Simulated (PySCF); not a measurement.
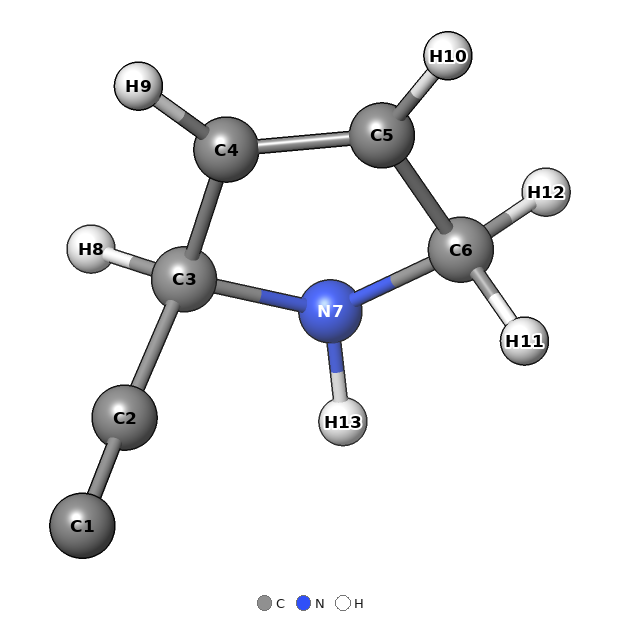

State: neutral, doublet. Computed geometry: GFN2-xTB optimisation. No frequency run is at hand to confirm it as a minimum. Method: UKS B3LYP, pcH-1 on C H N, non-relativistic (PySCF 2.14.0).

Give the isotropic hyperfine couplings (Fermi-contact term alone) of C1, C2, C3, C4, C5, C6, N7, H8, H9, H10, H11, H12, H13.

```tsv
atom	isotope	a_iso (MHz)
C1	13C	713.7
C2	13C	42.5
C3	13C	−6.4
C4	13C	−4.2
C5	13C	−0.2
C6	13C	−5.5
N7	14N	6.0
H8	1H	25.2
H9	1H	−0.5
H10	1H	−0.8
H11	1H	27.6
H12	1H	29.9
H13	1H	−2.8
```

The PySCF run behind this (13 atoms in its input) took 75 s (wall time) on one thread of AMD EPYC, with a peak memory of 0.97 GiB. The host was shared with other jobs.
